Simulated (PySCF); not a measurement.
**NPb3 (quartet): changing the method**

Aim: see what other levels and later steps give for NPb3 (quartet).

Method: method and basis as typed in the scripts; program: PySCF 2.14.0.

6 further runs of the same task are left out: 6 that didn't finish.

## Step 1: The starting structure

NPb3 (quartet): 4 atoms, charge 0, spin multiplicity 4.

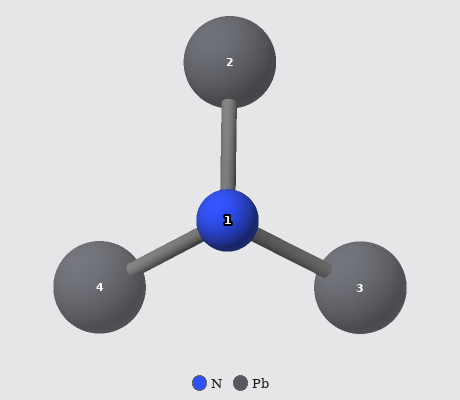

The starting geometry (nitrogen blue, lead dark grey); atoms are numbered from 1 in the order of the file.

## Step 2: The run that the others are compared with

The input, input.py:

```python
from pyscf import gto, scf, mp

mol = gto.M(
    atom='N 0 0 -1.2359; Pb 1.9515 0 0.0275; Pb -0.9758 1.6901 0.0275; Pb -0.9758 -1.6901 0.0275',
    basis='sbkjc',
    ecp={'N': 'sbkjc', 'Pb': 'sbkjc'},
    charge=0,
    spin=3,
    symmetry=True,
    verbose=4,
)
mf = scf.UHF(mol)
mf.kernel()
mp.MP2(mf).kernel()
mf.dip_moment()
print('orbital energies (hartree):', [e[max(0, n-3):n+3].round(4) for e, n in zip(mf.mo_energy, mol.nelec)])
```

Command:

```console
> OMP_NUM_THREADS=1 python input.py
```

Standard output:

```text
[lines on the frontier levels of each cycle are left out]
PySCF version 2.14.0

[INPUT] verbose = 4
[INPUT] num. atoms = 4
[INPUT] num. electrons = 17
[INPUT] charge = 0
[INPUT] spin (= nelec alpha-beta = 2S) = 3
[INPUT] symmetry True subgroup None
[INPUT] Mole.unit = angstrom
[INPUT] Symbol           X                Y                Z      unit          X                Y                Z       unit  Magmom
[INPUT]  1 N      0.000000000000   0.000000000000  -1.235900000000 AA    0.000000000000   0.000000000000  -2.335512517350 Bohr   0.0
[INPUT]  2 Pb     1.951500000000   0.000000000000   0.027500000000 AA    3.687800532089   0.000000000000   0.051967468426 Bohr   0.0
[INPUT]  3 Pb    -0.975800000000   1.690100000000   0.027500000000 AA   -1.843994752351   3.193826123127   0.051967468426 Bohr   0.0
[INPUT]  4 Pb    -0.975800000000  -1.690100000000   0.027500000000 AA   -1.843994752351  -3.193826123127   0.051967468426 Bohr   0.0

nuclear repulsion = 21.1718866924192
point group symmetry = Cs
symmetry origin: [-6.12480404e-05 -7.72329061e-17 -1.40892901e-02]
symmetry axis x: [6.26420492e-07 0.00000000e+00 1.00000000e+00]
symmetry axis y: [ 1.00000000e+00 -1.65929555e-13 -6.26420492e-07]
symmetry axis z: [ 1.65929555e-13  1.00000000e+00 -1.11022250e-16]
num. orbitals of irrep A' = 20
num. orbitals of irrep A" = 12
number of shells = 16
number of NR pGTOs = 76
number of NR cGTOs = 32
basis = sbkjc
ecp = {'N': 'sbkjc', 'Pb': 'sbkjc'}

******** <class 'pyscf.scf.uhf_symm.SymAdaptedUHF'> ********
method = SymAdaptedUHF
initial guess = minao
damping factor = 0
level_shift factor = 0
DIIS = <class 'pyscf.scf.diis.CDIIS'>
diis_start_cycle = 1
diis_space = 8
diis_damp = 0
SCF conv_tol = 1e-09
SCF conv_tol_grad = None
SCF max_cycles = 50
direct_scf = True
direct_scf_tol = 1e-13
number electrons alpha = 10  beta = 7
Freeze 0 electrons in irreps []
    17 free electrons in irreps A' A"
Set gradient conv threshold to 3.16228e-05
init E= -18.2541459689299

cycle= 1 E= -19.2068379723328  delta_E= -0.953  |g|= 0.805  |ddm|= 2.23
cycle= 2 E= -18.648037261852  delta_E= 0.559  |g|= 1.33  |ddm|= 1.79
cycle= 3 E= -19.7143408234225  delta_E= -1.07  |g|= 0.222  |ddm|= 1.06
cycle= 4 E= -19.7462923711423  delta_E= -0.032  |g|= 0.0727  |ddm|= 0.24
cycle= 5 E= -19.7532747646223  delta_E= -0.00698  |g|= 0.0183  |ddm|= 0.165
cycle= 6 E= -19.7553786629623  delta_E= -0.0021  |g|= 0.0165  |ddm|= 0.0957
cycle= 7 E= -19.7572371131355  delta_E= -0.00186  |g|= 0.014  |ddm|= 0.0906
cycle= 8 E= -19.7591300516935  delta_E= -0.00189  |g|= 0.014  |ddm|= 0.0943
cycle= 9 E= -19.7614067949919  delta_E= -0.00228  |g|= 0.0107  |ddm|= 0.133
cycle= 10 E= -19.7631783866441  delta_E= -0.00177  |g|= 0.00473  |ddm|= 0.194
cycle= 11 E= -19.7629780700721  delta_E= 0.0002  |g|= 0.00609  |ddm|= 0.0605
cycle= 12 E= -19.7633733520111  delta_E= -0.000395  |g|= 0.00236  |ddm|= 0.0937
cycle= 13 E= -19.7633749383361  delta_E= -1.59e-06  |g|= 0.00262  |ddm|= 0.0315
cycle= 14 E= -19.7634275890272  delta_E= -5.27e-05  |g|= 0.0014  |ddm|= 0.0247
cycle= 15 E= -19.7634382971708  delta_E= -1.07e-05  |g|= 0.000684  |ddm|= 0.0244
cycle= 16 E= -19.7634334208693  delta_E= 4.88e-06  |g|= 0.00106  |ddm|= 0.0233
cycle= 17 E= -19.7634438379783  delta_E= -1.04e-05  |g|= 0.00021  |ddm|= 0.0183
cycle= 18 E= -19.7634440346575  delta_E= -1.97e-07  |g|= 3e-05  |ddm|= 0.00208
cycle= 19 E= -19.7634440365026  delta_E= -1.85e-09  |g|= 2.49e-05  |ddm|= 0.000288
cycle= 20 E= -19.7634440407554  delta_E= -4.25e-09  |g|= 4.35e-06  |ddm|= 0.000293
cycle= 21 E= -19.7634440408695  delta_E= -1.14e-10  |g|= 1.58e-06  |ddm|= 6.24e-05
Extra cycle  E= -19.7634440408784  delta_E= -8.87e-12  |g|= 1.28e-06  |ddm|= 5.68e-06
converged SCF energy = -19.7634440408784  <S^2> = 3.9668  2S+1 = 4.1069697

******** <class 'pyscf.mp.ump2.UMP2'> ********
nocc = (np.int64(10), np.int64(7)), nmo = (32, 32)
E(UMP2) = -19.9689526308185  E_corr = -0.205508589940171
E(SCS-UMP2) = -19.9599039707061  E_corr = -0.19645992982772
E_corr(same-spin) = -0.0578658208851748
E_corr(oppo-spin) = -0.147642769054996
Dipole moment(X, Y, Z, Debye):  0.00065,  0.00000,  2.27227
orbital energies (hartree): [array([-0.236 , -0.236 , -0.2235, -0.0029, -0.0029,  0.0073]), array([-0.2981, -0.2981, -0.2488, -0.0023, -0.0023,  0.0207])]
```

Wall time 1.8 s (1 thread of Arm Neoverse N1, shared host); peak memory 0.12 GiB.

In short: E(SCF) = -19.763444 Eh, E(MP2) − E(SCF) = -0.20551 Eh, ⟨S²⟩ = 3.967, μ = 2.27 D (of the SCF density).

The quartet is typed in the script; nothing here shows that it is the ground state.

(Continued in part 2 of 3.)
